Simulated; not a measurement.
**Run report: GaCl$_{3}$ (charge +1), single-point calculation**

The run: single-point calculation of GaCl$_{3}$, charge +1, multiplicity 2. Method and program: HF/STO-3G, UHF.

The geometry was optimised with HF/STO-3G.

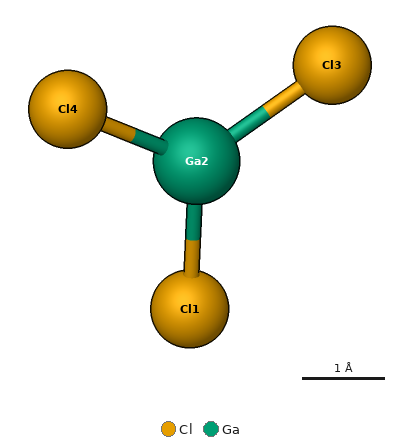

**Figure 1.** The structure as given in the input (ball-and-stick view, seen at a tilt; atoms are numbered from 1 in the order of the input). Sticks mark near contacts. Bond lengths as drawn: Cl–Ga 2.04 Å.

The input
```yaml
crystal:
  periodic: [false, false, false]
  atoms:
    - symbol: Cl
      position_ang: [0.837092, 0.358028, 1.821850]
    - symbol: Ga
      position_ang: [0.013871, -0.015102, -0.005090]
    - symbol: Cl
      position_ang: [-0.086733, -1.926266, -0.706438]
    - symbol: Cl
      position_ang: [-0.708729, 1.522941, -1.130622]
basis:
  gaussian: {orbitals: STO-3G}
total_charge: 1
magnetization: {spin_polarized: true, initial_magnetization: 1}
hamiltonian: {xc: hf}
```

Machine: 1 thread of Arm Neoverse V2, 24 GiB of memory available, shared host.

Launched with:
```bash
dft run run.yaml --threads 1 --pin off --max-ram 3480MiB --events-out events.jsonl --progress --plain --runs-dir runs
```

What the program printed
```
Functional definition: HF
  name "HF"
  exchange = exact_x
  correlation = 0
473 factors; integrals over basis functions are off by at most 2.4e-5 eV
mean field evaluation 1: about -88823.6289 eV, gradient 3.7e1 eV
mean field evaluation 2: about -88823.6475 eV, gradient 3.7e1 eV
mean field evaluation 4: about -88833.2404 eV, gradient 4.0e0 eV
mean field evaluation 8: about -88833.6201 eV, gradient 4.5e-4 eV
mean field evaluation 16: about -88833.6187 eV, gradient 1.7e-2 eV
mean field evaluation 32: about -88833.6187 eV, gradient 2.8e-6 eV
mean field evaluation 64: about -88833.5167 eV, gradient 2.1e-1 eV
mean field evaluation 96: about -88833.4088 eV, gradient 2.6e-6 eV
mean field evaluation 128: about -88833.6187 eV, gradient 2.6e-3 eV
mean field evaluation 160: about -88833.5167 eV, gradient 2.1e-1 eV
mean field -88833.61866866 eV, -3264.5752724840 hartree, gradient 2.6e-6 eV, S^2 0.750684; 8 other end points of the search recorded, 0 dependent functions left out
reference -88833.61866866 eV, -3264.5752724840 hartree; 41, 40 occupied and 4, 5 virtual orbitals, 473 factors
Total energy: -88833.61866866 eV, -3264.5752724840 hartree
```

Results in brief

| quantity | value |
| --- | --- |
| outcome | converged |
| total energy | −3264.575272 hartree |
| basis functions | 45 |
| ⟨S²⟩ | 0.751 |
| SCF solution under orbital rotations | stable |
| wall time | 8.1 s |
| peak memory | 0.18 GiB |
